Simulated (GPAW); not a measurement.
# 1 ML Fe on W(110), 1 substrate layers: one coupling from two orders, and a test

Can a spin model with one coupling foretell the energy of a further order of 1 ML Fe on W(110), 1 substrate layers?

Main program and level: GPAW 26.7.0; LDA; plane waves with GPAW's PAW setups, scalar-relativistic.

## 1. The starting structure

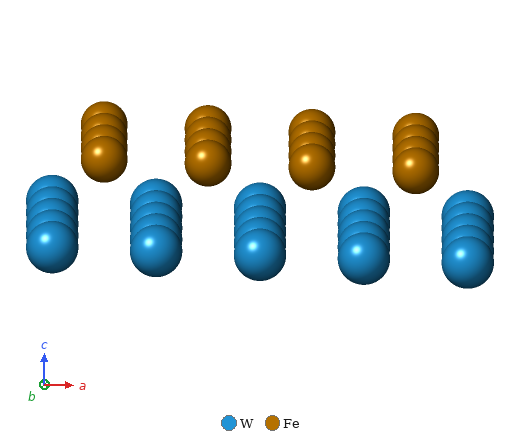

The starting structure, seen nearly edge on (tungsten blue, iron orange). 4×4×1 cells are drawn. Some periodic images of atoms are drawn too.

The cell holds 2 atoms: 1 W and 1 Fe. Its edges and angles: a = 2.741 Å, b = 2.741 Å, c = 16.101 Å, α = 90.0°, β = 90.0°, γ = 109.5°. pseudomorphic film on the substrate's lattice, hard-sphere layer spacings, unrelaxed, 14 A of vacuum. Vacuum lies along c.

## 2. The parallel order

All energies count from this run.

File order1.py:

```python
import json
import numpy as np
from ase import Atoms
from ase.parallel import paropen, parprint
from gpaw import GPAW

atoms = Atoms(['W', 'Fe'],
    cell=[[1.582345, -2.237774, 0.0],
         [1.582345, 2.237774, 0.0],
         [0.0, 0.0, 16.101174]],
    scaled_positions=[[0.0, 0.0, 0.434751],
         [0.5, 0.5, 0.565249]],
    pbc=True,
    magmoms=[0.0, 2.8])
atoms.calc = GPAW(mode={'name': 'pw', 'ecut': 550},
    xc='LDA',
    kpts={'size': (10, 10, 1), 'gamma': True},
    occupations={'name': 'fermi-dirac', 'width': 0.1},
    convergence={'density': 1e-05, 'energy': 1e-05},
    maxiter=200,
    symmetry={'tolerance': 1e-4},
    txt='order1.txt')
e = atoms.get_potential_energy(force_consistent=True)
res = {'free_energy': e, 'energy_sigma0': atoms.get_potential_energy(), 'fermi_energy': atoms.calc.get_fermi_level()}
res['moments'] = atoms.get_magnetic_moments().tolist()
res['total'] = atoms.get_magnetic_moment()
parprint('site moments (muB):', np.round(res['moments'], 3))
parprint(f"total moment: {res['total']:.3f} muB")
parprint(f'free energy: {e:.6f} eV')
atoms.calc.write('order1.gpw')
n = atoms.calc.get_pseudo_density()
up, down = (atoms.calc.get_pseudo_density(spin=i) for i in (0, 1))
np.savez('grids.npz', density=n, spin=up - down)
with paropen('results.json', 'w') as f:
    json.dump(res, f)
```

On the command line:

```sh
OMP_NUM_THREADS=1 mpirun -n 2 gpaw python order1.py > order1.log
```

The program printed:

```text
site moments (muB): [-0.123  2.479]
total moment: 2.429 muB
free energy: -19.411097 eV

--- order1.txt ---
Input parameters:
  mode=PW(ecut=550),
  convergence={'density': 1e-05, 'energy': 1e-05},
  kpts=MonkhorstPack(size=(10, 10, 1), gamma=True),
  maxiter=200,
  occupations=Occupations(name='fermi-dirac', width=0.1),
  symmetry=Symmetry(tolerance=0.0001),
  xc=XC(name='LDA')

Diagonalizing LCAO Hamiltonian
[...]
|          6 |        -3.530 |     1.000 |        -2.848 |     1.000 |
|          7 |        -2.786 |     1.000 |        -1.535 |     1.000 |
[...]
|         15 |         2.019 |     0.000 |         2.256 |     0.000 |
|         16 |         2.420 |     0.000 |         2.355 |     0.000 |
|         17 |         3.984 |     0.000 |         4.035 |     0.000 |
|         18 |         4.289 |     0.000 |         4.345 |     0.000 |

No gap
No difference between direct/indirect transitions

[key lines of the parts left out:]
Free energy:     -19.411097
Converged in 19 steps
dipole moment: (-11.834629, 0.000000, 0.054600)  # |e|*Ang
Fermi level: -0.680
```

Wall time 74 s (2 MPI ranks of Arm Neoverse N1, shared host); peak memory 0.48 GiB; 2.5 min of CPU time.

Spin moment in the augmentation sphere by atom:

```tsv
atom	spin moment in the augmentation sphere (μB)
W1	-0.12
Fe2	2.48
```

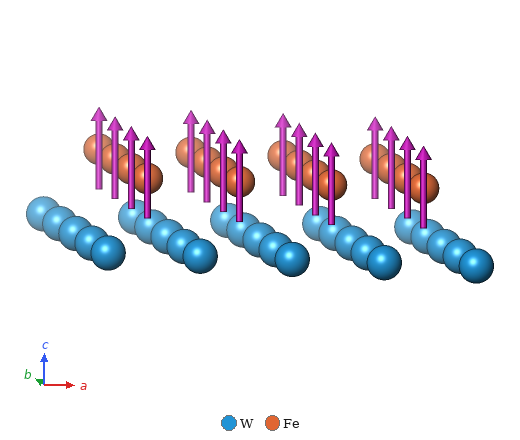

Spin moment in the augmentation sphere as arrows, the longest 2.48 μB. Up and down stand for the sign. Arrows give size and sign along the axis of quantisation, drawn up and down the page. 4×4×1 cells are drawn. Some periodic images of atoms are drawn too.

Numbers from this step:

```yaml
magnetization: 2.429 μB
final_state: ferromagnetic
```

After 19 cycles the largest moment stands at 2.48 μB.

## 3. The orders used for the fit

The other orders were run with the same settings, on meshes that hold the same points. Free energies (smearing 0.1 eV, its entropy term included) are divided by the number of Fe atoms; q is in fractions of the reciprocal vectors of the first run's cell.

```tsv
order	atoms	mesh	free energy (eV)	eV per Fe	largest moment (μB)
F +	2	10×10×1	-19.4111	-19.4111	2.48
AF q=(1/2,1/2,0) +-	4	5×10×1	-38.4983	-19.2491	2.39
```

## 4. Counting neighbours

With E = −Σ J e_i·e_j over ordered pairs of unit vectors, turning a neighbour from parallel to opposed costs 2J a Fe atom. So an order lies 2 Σ n J over the parallel one, n being the opposed neighbours in each shell.

```tsv
shell	distance (Å)	neighbours	opposed in AF q=(1/2,1/2,0) +-	opposed in AF q=(0,1/2,0) +-
J1	2.74	4	4	2
J2	3.16	2	0	2
```

Only J1 is kept.

## 5. Solving

```
2 × 4 × J1 = +161.96 meV    (AF q=(1/2,1/2,0) +-)
J1 = +20.24 meV
```

## 6. The test

The couplings now give the orders that were left out:

```
2 × 2 × (+20.24) = +80.96 meV    (AF q=(0,1/2,0) +-)
```

The runs themselves:

```tsv
order	atoms	mesh	free energy (eV)	eV per Fe	largest moment (μB)	over the parallel order (meV)	foretold (meV)
AF q=(0,1/2,0) +-	4	10×5×1	-38.7203	-19.3601	2.46	+50.95	+80.96
```

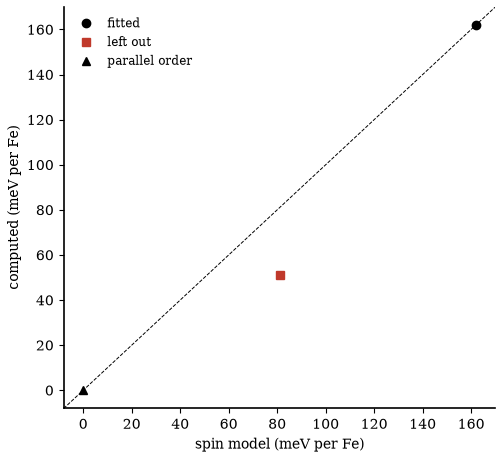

Computed energies of the orders against the model; the dashed line marks agreement.

## 7. One more shell

The miss asks for the next shell, which takes one more order into the fit and leaves none for a test.

```
2 × 4 × J1 = +161.96 meV    (AF q=(1/2,1/2,0) +-)
2 × 2 × J1 + 2 × 2 × J2 = +50.95 meV    (AF q=(0,1/2,0) +-)
J1 = +20.24 meV
J2 = -7.51 meV
```

## 8. Results

```yaml
j1_fe_fe_at_2p74_a: 20.2 meV
largest_miss_on_the_orders_left_out: 30 meV
j1_with_2_shells: 20.2 meV
j2_with_2_shells: -7.51 meV
```

In words: The model misses the order left out by 30 meV, 19 % of the span of the orders, so it fails: these couplings alone don't describe the crystal. With the next shell added the couplings are J1 = +20.24 and J2 = -7.51 meV, untested. The first dropped shell that the test feels is J2 at 3.16 Å. The site moments spread by 3.7 % over the orders. In a metal couplings reach far, and the mesh was not tested. The couplings are effective ones: further shells with opposed neighbours are folded into them or show in the miss. No mean-field temperature is given: it needs a model that holds, an unfrustrated order and couplings in all three dimensions.

[Logs and program files are shortened in this print: banners, set-up blocks, solver, clock and traceback lines can be left out without a mark of their own.]

[Logs are printed without paths, hosts, clocks, repeated set-up lines and the standing remarks that a program may print on its own settings, such as how far it seeks lower states.]

[Hosts, paths, dates, database ids (printed as entryN), source tags and the programs' standing remarks are cut or masked in the printed files.]

[Where a cell is said to come from a database of computed structures, the database is the Materials Project.]
